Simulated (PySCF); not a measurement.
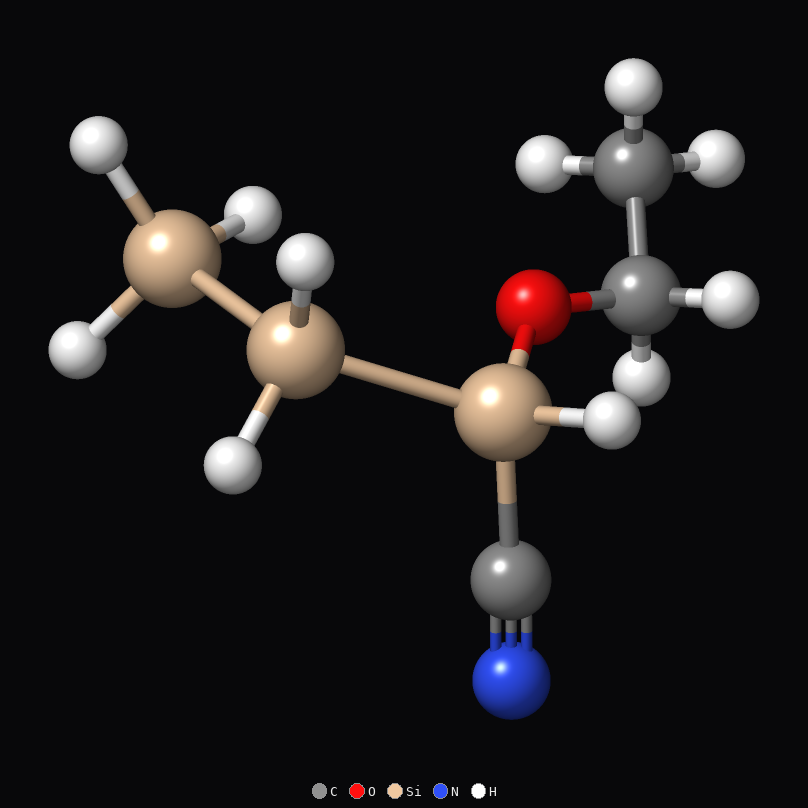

Figure drawn from computed geometries.

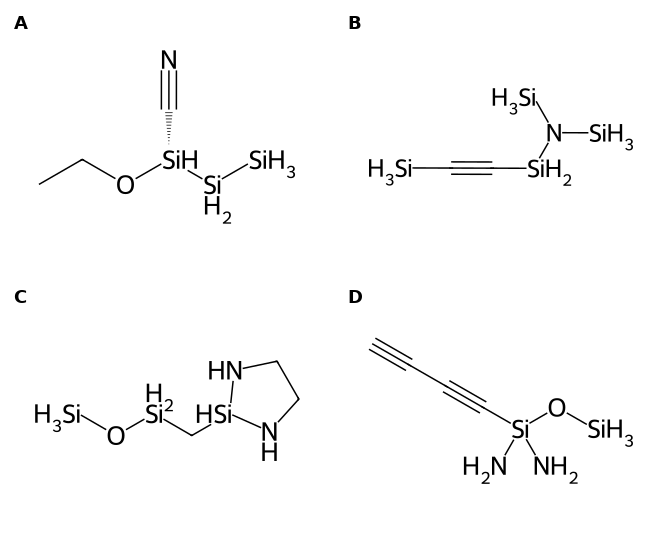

Which structural formula matches the 3D model?

Answer. A, `CCO[Si@H](C#N)[SiH2][SiH3]`.

Timing: 4 timed runs behind this (inputs of 17 to 23 atoms) needed 36 to 64 s of wall time each, on one thread (processor not recorded).
